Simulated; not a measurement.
# I(V) of Os(0001) / 6.0 Å vacuum / Tc(0001)

Wanted: I(V), the biased transmission and the potential profile of Os(0001) / 6.0 Å vacuum / Tc(0001).

Main program and level: unnamed code; plane-wave DFT, PBE, PAW files; density and current solved under bias between two reservoirs (Landauer), atoms on ideal sites; PAW set dft+soft_1.

## 1. The starting structure

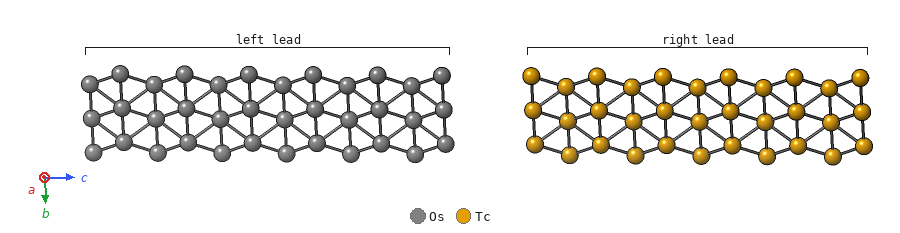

The cell as given, from the side, with the c axis across the page (osmium grey, technetium orange). 1×3×1 cells are drawn.

The cell holds 23 atoms: 12 Os and 11 Tc. Its edges and angles: a = 2.734 Å, b = 2.734 Å, c = 65.843 Å, α = 90.0°, β = 90.0°, γ = 120.0°. It derives from Os and Tc. Regions: left lead, 12 atoms (12 Os); right lead, 11 atoms (11 Tc). Vacuum lies along c.

## 2. Current against voltage

The density is solved on a 8×8 mesh with one point along the slab's normal, since vacuum closes the cell; the transmission takes a finer 18×18 mesh, because tunnelling weighs small parts of the zone. The current is taken at 300 K, and the energy step of 0.036 eV resolves that Fermi function; the density is filled with the wider smearing of 0.1 eV, which the coarser mesh needs. The outer part of each lead acts as a reservoir. Both signs of the bias are run because the two electrodes differ.

The input, input.yaml:

```yaml
crystal:
  lattice:
    - [2.7341, 0.0, 0.0]
    - [-1.36705, 2.3678000565, 0.0]
    - [0.0, 0.0, 65.8433582192]
  atoms:
    - { symbol: Os, position: [0.3333333333, 0.6666666667, 0.1063129249] }
    - { symbol: Os, position: [0.6666666667, 0.3333333333, 0.1391157779] }
    - { symbol: Os, position: [0.3333333333, 0.6666666667, 0.1719186309] }
    - { symbol: Os, position: [0.6666666667, 0.3333333333, 0.2047214839] }
    - { symbol: Os, position: [0.3333333333, 0.6666666667, 0.2375243369] }
    - { symbol: Os, position: [0.6666666667, 0.3333333333, 0.2703271899] }
    - { symbol: Os, position: [0.3333333333, 0.6666666667, 0.3031300429] }
    - { symbol: Os, position: [0.6666666667, 0.3333333333, 0.3359328959] }
    - { symbol: Os, position: [0.3333333333, 0.6666666667, 0.3687357489] }
    - { symbol: Os, position: [0.6666666667, 0.3333333333, 0.4015386018] }
    - { symbol: Os, position: [0.3333333333, 0.6666666667, 0.4343414548] }
    - { symbol: Os, position: [0.6666666667, 0.3333333333, 0.4671443078] }
    - { symbol: Tc, position: [0.6666666667, 0.3333333333, 0.5582696721] }
    - { symbol: Tc, position: [0.3333333333, 0.6666666667, 0.5918114124] }
    - { symbol: Tc, position: [0.6666666667, 0.3333333333, 0.6253531527] }
    - { symbol: Tc, position: [0.3333333333, 0.6666666667, 0.658894893] }
    - { symbol: Tc, position: [0.6666666667, 0.3333333333, 0.6924366333] }
    - { symbol: Tc, position: [0.3333333333, 0.6666666667, 0.7259783736] }
    - { symbol: Tc, position: [0.6666666667, 0.3333333333, 0.7595201139] }
    - { symbol: Tc, position: [0.3333333333, 0.6666666667, 0.7930618542] }
    - { symbol: Tc, position: [0.6666666667, 0.3333333333, 0.8266035945] }
    - { symbol: Tc, position: [0.3333333333, 0.6666666667, 0.8601453348] }
    - { symbol: Tc, position: [0.6666666667, 0.3333333333, 0.8936870751] }
kpoints:
  mp_grid: { grid: [8, 8, 1] }
hamiltonian:
  xc: pbe
  pseudopotentials: { kind: paw, paw: { Os: "soft_1/Os.paw" } }
scf:
  occupations: { method: fermi_dirac, width: 0.1 }
  max_iter: 80
output:
  current_voltage:
    leads: [[5, 7], [16, 18]]
    bias: [0.8, -0.8, 1.6, -1.6]
    kmesh: [18, 18]
    de: 0.036
    electrode_ends: [11, 12]
  write_potential: true
  write_density: true
  volumetric_format: npy
  elf: true
```

On the command line:

```bash
$ dft run input.yaml --threads 4 --pin off --max-ram 15360MiB --backend cpu --events-out ev --progress --plain --runs-dir out
```

Numbers of over 12 decimals in the logs are rounded to 6 here.

What it wrote:

```text
Engine: dft, aarch64-unknown-linux-gnu
Pseudopotentials: kind: paw
Pseudopotential: Os, paw, valence charge 16, recommended cutoff 420 eV (normal), soft_1/Os.paw
Pseudopotential: Tc, paw, valence charge 15, recommended cutoff 500 eV (normal), Tc.paw
Functional definition: PBE
  parameter kappa = 0.804
  parameter beta = 0.066725
  exchange = pbe_x(kappa = kappa, mu = beta*pi^2/3)
  correlation = pbe_c(beta = beta)
Crystal: 23 atoms, lattice volume = 426.257 Å³
Basis set: ecut = 500 eV, 10537 PW (Γ)
Bands: 215, of which v1, the nominal top of the filled ones, is band 179 counted from 1 (178 counted from 0)
Symmetry: 6 space group operations
Space group: P3m1 (ITA 156), of the structure as read, at distance tolerance 7.5e-5 Å
k-points: 10 of 64 (time reversal used)
Non-local potential: Os, projectors of the file, l = 0: 3, l = 1: 2, l = 2: 2, l = 3: 1
Non-local potential: Tc, projectors of the file, l = 0: 3, l = 1: 3, l = 2: 2, l = 3: 2
PAW form: soft (Blöchl's): semilocal exchange-correlation on the pseudo side does not see the compensation charge
PAW one-centre angular grid: Os, 590 points (default); XC on 64 Gauss nodes
PAW one-centre angular grid: Tc, 590 points (default); XC on 64 Gauss nodes
Initial wavefunctions: pseudopotential atomic-orbital guess
Functional: x = pbe(κ = 0.804, μ = 0.219515), c = pbe(β = 0.066725)
SCF iter   1: F=—  HF=-196025.377883 eV  |F-HF|=—  |Δ(HF+E_count)|=         —  Δρ=9.58e-2  dr2=1.30e4  ethr=3.10e-3  ⟨swp⟩=7.2  Hψ=8345  notcnv=0  defer=6
preconditioner: auto → LDOS  [metal: Δε(μ)=0.011 eV  Ē_g=5.453 eV  σ=0.100 eV  W_gap=0.03  n_scr=54 (ndim 8)  ℏωp=23.7 eV  f_vac=0.201  D(μ)=15.64/eV (n_scr^D=54)  β→1.0]
SCF iter   2: F=—  HF=-196016.164676 eV  |F-HF|=—  |Δ(HF+E_count)|=    9.21e0  Δρ=7.71e-2  dr2=4.08e3  ethr=3.10e-3  ⟨swp⟩=3.8  Hψ=5516  notcnv=0  defer=48
SCF iter   3: F=—  HF=-196005.959977 eV  |F-HF|=—  |Δ(HF+E_count)|=    1.02e1  Δρ=1.59e-2  dr2=1.57e1  ethr=3.10e-3  ⟨swp⟩=3.3  Hψ=5146  notcnv=0  defer=25
SCF iter   4: F=—  HF=-196005.555346 eV  |F-HF|=—  |Δ(HF+E_count)|=   4.05e-1  Δρ=5.62e-3  dr2=2.20e0  ethr=3.10e-3  ⟨swp⟩=2.0  Hψ=3379  notcnv=0  defer=26
SCF iter   5: F=—  HF=-196005.492044 eV  |F-HF|=—  |Δ(HF+E_count)|=   6.33e-2  Δρ=2.01e-3  dr2=5.49e-2  ethr=6.16e-4  ⟨swp⟩=2.4  Hψ=3508  notcnv=0  defer=20
SCF iter   6: F=—  HF=-196005.487070 eV  |F-HF|=—  |Δ(HF+E_count)|=   4.97e-3  Δρ=8.89e-4  dr2=1.35e-2  ethr=1.54e-5  ⟨swp⟩=3.0  Hψ=4092  notcnv=0  defer=20
SCF iter   7: F=—  HF=-196005.486341 eV  |F-HF|=—  |Δ(HF+E_count)|=   7.29e-4  Δρ=4.12e-4  dr2=3.82e-3  ethr=3.78e-6  ⟨swp⟩=2.3  Hψ=3126  notcnv=0  defer=20
SCF iter   8: F=—  HF=-196005.486267 eV  |F-HF|=—  |Δ(HF+E_count)|=   7.46e-5  Δρ=1.52e-4  dr2=4.53e-4  ethr=1.07e-6  ⟨swp⟩=2.1  Hψ=3052  notcnv=0  defer=20
SCF iter   9: F=—  HF=-196005.486247 eV  |F-HF|=—  |Δ(HF+E_count)|=   1.97e-5  Δρ=5.64e-5  dr2=3.68e-5  ethr=1.27e-7  ⟨swp⟩=3.0  Hψ=3460  notcnv=0  defer=20
SCF iter  10: F=—  HF=-196005.488018 eV  |F-HF|=—  |Δ(HF+E_count)|=   1.77e-3  Δρ=2.62e-5  dr2=5.46e-6  ethr=1.03e-8  ⟨swp⟩=2.7  Hψ=3399  notcnv=0  defer=20
SCF iter  11: F=—  HF=-196005.488020 eV  |F-HF|=—  |Δ(HF+E_count)|=   1.53e-6  Δρ=9.75e-6  dr2=1.25e-6  ethr=1.53e-9  ⟨swp⟩=2.8  Hψ=3570  notcnv=0  defer=20
SCF iter  12: F=—  HF=-196005.488020 eV  |F-HF|=—  |Δ(HF+E_count)|=   7.89e-8  Δρ=3.61e-6  dr2=1.94e-7  ethr=3.50e-10  ⟨swp⟩=2.8  Hψ=3951  notcnv=0  defer=20
SCF iter  13: F=-196005.488020 eV  HF=-196005.488020 eV  |F-HF|=1.77e-8  |Δ(HF+E_count)|=   3.41e-8  Δρ=1.43e-6  dr2=3.16e-8  ethr=2.80e-11  ⟨swp⟩=9.3  Hψ=5762  notcnv=0
SCF 1 converged in 13 iterations: F = -196005.488020 eV  dr2 = 3.16e-8
  greatest PAW one-centre occupation: 1.000 electrons in one spin orbital (limit 2), on the Os atom at site 8 (counted from 0), in its partial waves of l = 0
bias +0 V, iteration  1: dr2 2.36e-1 eV, mean Fermi level 17.3569 eV
bias +0 V, iteration  2: dr2 6.24e-3 eV, mean Fermi level 17.3585 eV
bias +0 V, iteration  3: dr2 4.72e-4 eV, mean Fermi level 17.3592 eV
bias +0 V, iteration  4: dr2 5.39e-5 eV, mean Fermi level 17.3595 eV
bias +0 V, iteration  5: dr2 6.64e-6 eV, mean Fermi level 17.3596 eV
bias +0 V, iteration  6: dr2 3.50e-7 eV, mean Fermi level 17.3597 eV
bias +0 V, iteration  7: dr2 2.05e-8 eV, mean Fermi level 17.3597 eV
bias +0.8 V, iteration  1: dr2 1.17e3 eV, mean Fermi level 17.4571 eV
bias +0.8 V, iteration  2: dr2 2.48e2 eV, mean Fermi level 17.3948 eV
bias +0.8 V, iteration  3: dr2 2.15e0 eV, mean Fermi level 17.3516 eV
bias +0.8 V, iteration  4: dr2 8.34e-3 eV, mean Fermi level 17.3499 eV
bias +0.8 V, iteration  5: dr2 1.38e-3 eV, mean Fermi level 17.3511 eV
bias +0.8 V, iteration  6: dr2 5.76e-5 eV, mean Fermi level 17.3510 eV
bias +0.8 V, iteration  7: dr2 1.13e-5 eV, mean Fermi level 17.3509 eV
bias +0.8 V, iteration  8: dr2 8.64e-7 eV, mean Fermi level 17.3509 eV
bias +0.8 V, iteration  9: dr2 1.82e-7 eV, mean Fermi level 17.3510 eV
bias +0.8 V, iteration 10: dr2 1.35e-8 eV, mean Fermi level 17.3510 eV
bias -0.8 V, iteration  1: dr2 7.72e-2 eV, mean Fermi level 17.3687 eV
bias -0.8 V, iteration  2: dr2 3.40e-3 eV, mean Fermi level 17.3697 eV
bias -0.8 V, iteration  3: dr2 6.22e-4 eV, mean Fermi level 17.3701 eV
bias -0.8 V, iteration  4: dr2 3.13e-5 eV, mean Fermi level 17.3702 eV
bias -0.8 V, iteration  5: dr2 1.11e-5 eV, mean Fermi level 17.3702 eV
bias -0.8 V, iteration  6: dr2 4.00e-6 eV, mean Fermi level 17.3701 eV
bias -0.8 V, iteration  7: dr2 1.12e-7 eV, mean Fermi level 17.3701 eV
bias -0.8 V, iteration  8: dr2 2.33e-8 eV, mean Fermi level 17.3702 eV
bias +1.6 V, iteration  1: dr2 1.47e-1 eV, mean Fermi level 17.3412 eV
bias +1.6 V, iteration  2: dr2 1.91e-2 eV, mean Fermi level 17.3425 eV
bias +1.6 V, iteration  3: dr2 8.93e-4 eV, mean Fermi level 17.3437 eV
bias +1.6 V, iteration  4: dr2 7.28e-5 eV, mean Fermi level 17.3440 eV
bias +1.6 V, iteration  5: dr2 7.57e-5 eV, mean Fermi level 17.3438 eV
bias +1.6 V, iteration  6: dr2 2.47e-6 eV, mean Fermi level 17.3438 eV
bias +1.6 V, iteration  7: dr2 5.28e-7 eV, mean Fermi level 17.3438 eV
bias +1.6 V, iteration  8: dr2 1.65e-7 eV, mean Fermi level 17.3438 eV
bias +1.6 V, iteration  9: dr2 6.22e-9 eV, mean Fermi level 17.3438 eV
bias -1.6 V, iteration  1: dr2 1.64e-1 eV, mean Fermi level 17.3769 eV
bias -1.6 V, iteration  2: dr2 3.45e-2 eV, mean Fermi level 17.3785 eV
bias -1.6 V, iteration  3: dr2 7.47e-3 eV, mean Fermi level 17.3796 eV
bias -1.6 V, iteration  4: dr2 2.06e-4 eV, mean Fermi level 17.3798 eV
bias -1.6 V, iteration  5: dr2 6.92e-5 eV, mean Fermi level 17.3797 eV
bias -1.6 V, iteration  6: dr2 4.44e-5 eV, mean Fermi level 17.3792 eV
bias -1.6 V, iteration  7: dr2 8.12e-6 eV, mean Fermi level 17.3793 eV
bias -1.6 V, iteration  8: dr2 5.22e-7 eV, mean Fermi level 17.3793 eV
bias -1.6 V, iteration  9: dr2 8.24e-8 eV, mean Fermi level 17.3793 eV
transmission: 172 of 1702 steps passed
transmission: 342 of 1702 steps passed
[...]
transmission: 1702 of 1702 steps passed
WARN: The output density's exchange-correlation potential varies sharply where the density is thin. Do not read a vacuum level from v_tot or v_xc, or from such a field of the output density. On a cell that repeats whose density bears no net charge and no dipole along the vacuum's axis use v_es (v_loc + v_h of the components); under efield.dipole_correction with no amplitude use v_es + v_field, which holds any externa [...]
SCF converged after 13 iterations
Free energy (F): -196005.488020 eV
Harris-Foulkes:  -196005.488020 eV  (|F-HF|=1.77e-8)
Internal energy: -196004.865124 eV  (E = F + TS)
E sigma→0 (E₀):  -196005.176572 eV
Entropy (-TS):   -0.622896 eV (-27.082 meV/atom)
Fermi energy:    17.350192 eV
--- Per-component energies (eV) ---
  E_band       = -3780.994506
  E_kinetic    = 12757.395718
  E_local      = -540424.650768  (includes V_loc(G=0)·N_el)
  E_nonlocal   = 5500.925460
  E_hartree    = 264449.129594
  E_xc         = -5436.705857
  E_vxc        = -6193.648454  (∫ρ·V_xc dr)
  E_paw        = -144626.397560  (= ΣΔE_a)
  E_vpaw       = -4319.390087  (= ΣTr[D̂ρ^β])
  E_aug_tail   = 0.002660  (compensation charges beyond the density's cutoff)
  E_ewald      = 211775.435629
  E_smearing   = -0.622896  (= −TS)
  E_closure    = -0.000000  (closes the sum)
  Σ components = -196005.488020   (vs F -196005.488020, Δ=0.00e0)
--- Band table (eV; the first three rows and the last of 10) ---
  k-point 0: bands = [... 175 lower, 16.1908, 16.2895, 16.2895, 16.3202, 16.3202, 16.4337, 16.4337, 16.4553, ... 32 higher]
  k-point 1: bands = [... 175 lower, 16.1837, 16.1855, 16.3012, 16.3242, 16.3317, 16.4373, 16.4563, 16.5546, ... 32 higher]
  k-point 2: bands = [... 175 lower, 16.6910, 16.7057, 16.7768, 16.8155, 16.9135, 16.9632, 17.0334, 17.0632, ... 32 higher]
  k-point 9: bands = [... 175 lower, 17.4075, 17.6313, 18.0919, 18.0979, 18.3181, 18.3395, 18.6880, 18.7115, ... 32 higher]
--- Current–voltage curve ---
  leads      : [5, 7] from 7.00 to 30.76 and [16, 18] from 36.76 to 58.84 Å, reservoirs outside 22.12 and 44.79
  electrodes : end at 30.76 and 36.76 Å
  density    : 245 bands, filled at a thermal energy of 1.000e-1 eV; current at 300 K
  bias (V)   current (A)   every other point   every other energy   edges, levels   drop (V)   electrons moved   misfit (meV)   iterations
        +0      0.0000e0            0.0000e0             0.0000e0        0.0000e0     +0.000            0.00e0           55.4   7
      +0.8     1.4743e-6           1.1840e-6            1.4723e-6       1.0136e-9     +0.779           9.58e-3           57.5   10
      -0.8    -7.5198e-7          -4.5453e-7           -7.5414e-7       1.7400e-9     -0.787          -8.96e-3           57.4   8
      +1.6     2.2157e-6           2.0012e-6            2.2060e-6       7.5417e-9     +1.568           1.99e-2           53.4   9
      -1.6    -1.2245e-6          -8.9116e-7           -1.2164e-6       2.8755e-8     -1.581          -1.96e-2           58.0   9
  At 0 V the conductance is 9.9781e-7 S, 1.5413e13 S/m².
```

The job ended after 24 min (4 threads of Arm Neoverse V1, shared host; peak memory 3.6 GiB; 77 min of CPU time).

Numbers from this step:

* free energy: -196005.4880 eV
* energy at zero smearing: -196005.1766 eV
* Fermi energy: 17.35 eV
* conductance at 0 V: 1.54e13 S/m²
* conductance at 0 V per cell: 0.01288 G₀
* current at 0.8 V: 1.47e-6 A
* voltage drop at 0.8 V: 0.7787 V
* current at -0.8 V: -7.52e-7 A
* voltage drop at -0.8 V: -0.7866 V
* current at 1.6 V: 2.22e-6 A
* voltage drop at 1.6 V: 1.568 V
* current at -1.6 V: -1.22e-6 A
* voltage drop at -1.6 V: -1.581 V
* cell area: 6.474 Å²
* I/V at the lowest positive bias, per cell: 0.02379 G₀

Cell area 6.474 Å². The current through one cell, I by bias:

| bias (V) | current through one cell, I (μA) |
| --- | --- |
| -1.60 | -1.22 |
| -0.80 | -0.752 |
| 0.00 | 0 |
| 0.80 | 1.47 |
| 1.60 | 2.22 |

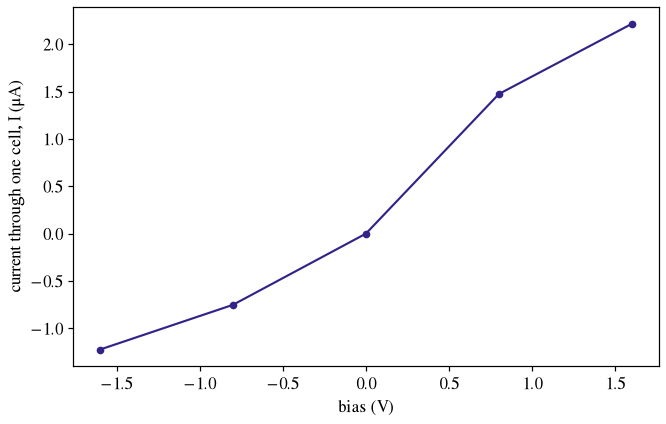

Current through one cell, I, plotted against bias.

Curves for up to five of the biases; the window between the two Fermi levels is ±V/2. Transmission per spin, zone mean against energy, zero at the mean Fermi level; read off at these points:

| energy (eV) | 0 V | 0.8 V | -0.8 V | 1.6 V | -1.6 V |
| --- | --- | --- | --- | --- | --- |
| -1.00 | - | - | - | 0.00545 | 0.0244 |
| -0.80 | - | - | - | 0.00502 | 0.00867 |
| -0.65 | - | 0.00867 | 0.0290 | 0.00706 | 0.00725 |
| -0.60 | - | 0.0195 | 0.0206 | 0.0113 | 0.00875 |
| -0.58 | - | 0.0311 | 0.0180 | 0.0145 | 0.0109 |
| -0.40 | - | 0.0198 | 0.00962 | 0.0245 | 0.00652 |
| -0.32 | - | 0.0412 | 0.00948 | 0.0144 | 0.00976 |
| -0.20 | 0.0184 | 0.0177 | 0.0163 | 0.0279 | 0.00773 |
| -0.14 | 0.0219 | 0.0174 | 0.0176 | 0.0284 | 0.00691 |
| -0.11 | 0.0168 | 0.0165 | 0.0221 | 0.0260 | 0.00573 |
| -0.04 | 0.0141 | 0.0201 | 0.0125 | 0.0257 | 0.00600 |
| 0.00 | 0.0117 | 0.0338 | 0.00463 | 0.0286 | 0.00655 |
| 0.04 | 0.0116 | 0.0341 | 0.00490 | 0.0304 | 0.00725 |
| 0.07 | 0.0165 | 0.0336 | 0.00603 | 0.0255 | 0.00744 |
| 0.20 | 0.00853 | 0.0211 | 0.0167 | 0.0179 | 0.0130 |
| 0.40 | - | 0.0157 | 0.00847 | 0.0180 | 0.00611 |
| 0.60 | - | 0.00800 | 0.00652 | 0.0119 | 0.0144 |
| 0.80 | - | - | - | 0.00914 | 0.0101 |
| 1.00 | - | - | - | 0.00880 | 0.00925 |

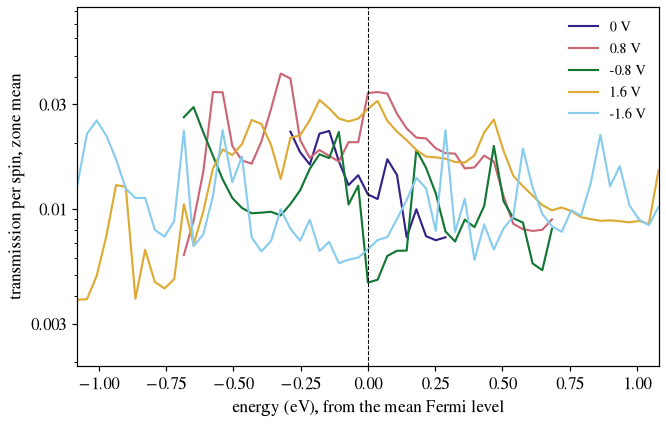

Transmission per spin, zone mean against energy.

Table of open channels of the leads at 0 V, zone mean by energy, zero at the Fermi level:

| energy (eV) | channels left | channels right |
| --- | --- | --- |
| -0.288 | 1.23 | 1.58 |
| -0.252 | 1.23 | 1.49 |
| -0.216 | 1.23 | 1.41 |
| -0.180 | 1.23 | 1.52 |
| -0.144 | 1.23 | 1.41 |
| -0.108 | 1.21 | 1.45 |
| -0.072 | 1.28 | 1.45 |
| -0.036 | 1.28 | 1.51 |
| 0.000 | 1.19 | 1.52 |
| 0.036 | 1.23 | 1.51 |
| 0.072 | 1.23 | 1.58 |
| 0.108 | 1.26 | 1.51 |
| 0.144 | 1.21 | 1.40 |
| 0.180 | 1.21 | 1.45 |
| 0.216 | 1.21 | 1.45 |
| 0.252 | 1.21 | 1.41 |
| 0.288 | 1.21 | 1.45 |

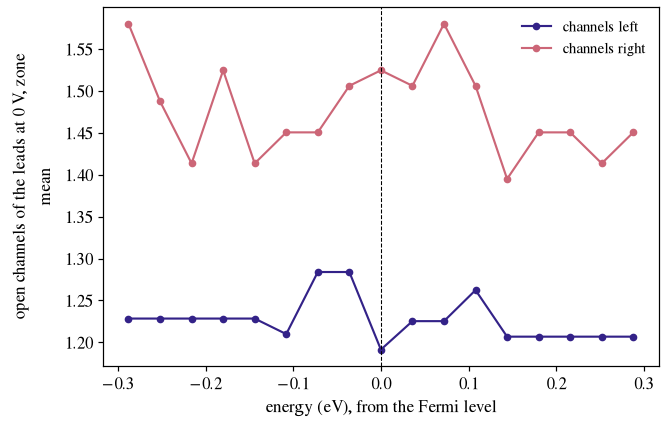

Open channels of the leads at 0 V, zone mean, plotted against energy.

(Continued in part 2 of 2.)

[Logs are printed without paths, hosts, clocks, repeated set-up lines and the standing remarks that a program may print on its own settings, such as how far it seeks lower states.]

[Hosts, paths, dates, database ids (printed as entryN), source tags and the programs' standing remarks are cut or masked in the printed files.]
